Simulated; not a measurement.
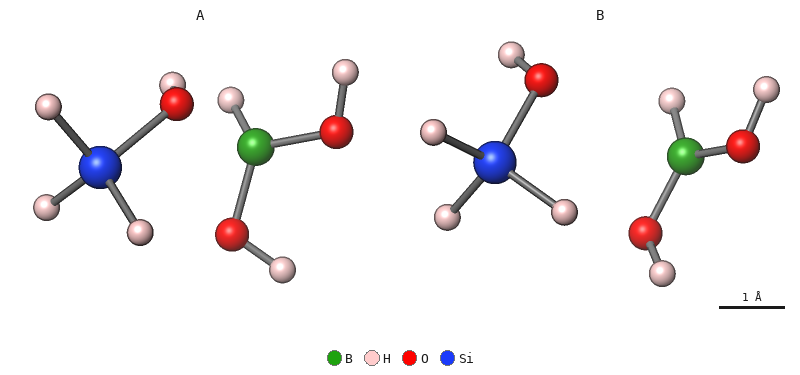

Two geometries of BSiH7O3 (started from a transition state, displaced along its imaginary mode), drawn at one scale. One is the start of a relaxation, the other its converged end. The picture is a ball-and-stick view, seen at a tilt.

Method: RKS PBE0-D4/def2-TZVP. (force threshold 0.005 eV/Å; at most 200 steps)

Which one is relaxed?

Structure B is the relaxed one. An H atom moves most after the best rigid fit: 1.07 Å. By element the largest moves are H 1.07 Å, O 0.67 Å, B 0.57 Å, Si 0.12 Å. Near-neighbour distances that change, for instance: B–H 1.630 → 3.202 Å, B–O 1.729 → 2.885 Å, B–Si 3.020 → 3.652 Å, H–O 0.835 → 0.958 Å. Bond angles that change, for instance: H–O–Si 124.1° → 117.1°, O–Si–H 104.8° → 110.9°, O–Si–H 111.5° → 106.6°. Over 23 accepted moves (26 points after the start) the energy falls by 37.8 kcal/mol. Largest force component: 10 eV/Å at the start, 0.0048 eV/Å at the end. The line search rejected the trial steps at points 7, 17, 23 of the run, counted from 0.

The PBE0-D4/def2-TZVP run behind this (12 atoms in its input) took 29 s of wall time on 8 threads of Intel Xeon 6975P-C. The command was `dft run in.yaml --threads 8 --pin off --events-out ev --progress --plain --max-ram 19148MiB`. The host was shared, and the program was a development build.
